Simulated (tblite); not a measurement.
C₂HAlF₂: frequency calculation

The run: frequency calculation of C₂HAlF₂, SMILES C#[C][Al]([F])[F]. Method and program: GFN2-xTB harmonic vibrations, gas phase (tblite 0.8.0).

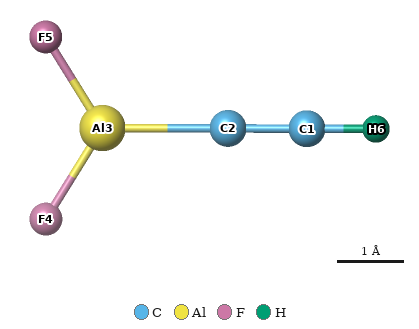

**Figure 1.** The input geometry (ball-and-stick view, seen on its broad side; atoms are numbered from 1 in the order of the input). Sticks mark near contacts. Bond lengths as drawn: Al–C 1.92 Å, Al–F 1.64 Å, C–C 1.21 Å and C–H 1.05 Å.

Input
```
{"job": {"kind": "ir", "xc": "GFN2-xTB", "basis": "xTB"}, "charge": 0, "multiplicity": 1}
C      1.871489    -0.085170     0.232752
C      0.668392    -0.034067     0.156816
Al    -1.245202     0.056102     0.050999
F     -2.202738    -1.083176     0.748947
F     -2.011649     1.279001    -0.735833
H      2.922830    -0.130699     0.297755
```

The first line tells a small driver script what to run in tblite; the rest is the geometry in Å.

Run as:
```bash
OMP_NUM_THREADS=1 python <driver script> task.json out
```

The program's output
```
mode    cm-1     km/mol
  1      93.6      0.84
  2     144.5      1.63
  3     180.3     32.76
  4     272.0     31.18
  5     304.5     65.13
  6     515.3      3.77
  7     681.8     23.60
  8     685.3     31.73
  9     780.2    174.89
 10     853.3    171.47
 11    2160.0     24.51
 12    3334.9      1.93
```

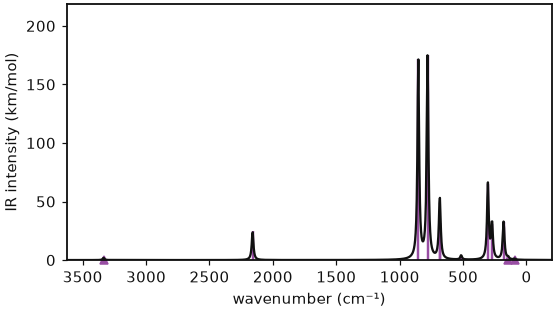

**Figure 2.** Harmonic infrared spectrum, unscaled: sticks (degenerate modes added up, dark ones marked on the axis) with a Lorentzian envelope of 16 cm⁻¹ full width, scaled to the tallest stick. 12 modes from 94 to 3335 cm⁻¹, none imaginary. The strongest line is at 780 cm⁻¹ (175 km/mol). All modes, in cm⁻¹ (km/mol): 94 (0.8), 144 (1.6), 180 (33), 272 (31), 304 (65), 515 (3.8), 682 (24), 685 (32), 780 (175), 853 (171), 2160 (25), 3335 (1.9).

Summary

| quantity | value |
| --- | --- |
| outcome | converged |
| total energy | −419.3806 eV |
| zero-point energy | 14.3040 kcal/mol |
| hardware | 1 CPU thread, shared host |
| peak memory | 0.18 GiB |

Time and hardware: the GFN2-xTB harmonic vibrations run behind this (6 atoms in its input) needed 0.14 s of wall time on one thread of Arm Neoverse N1. The machine was shared with other jobs, which can slow a run.
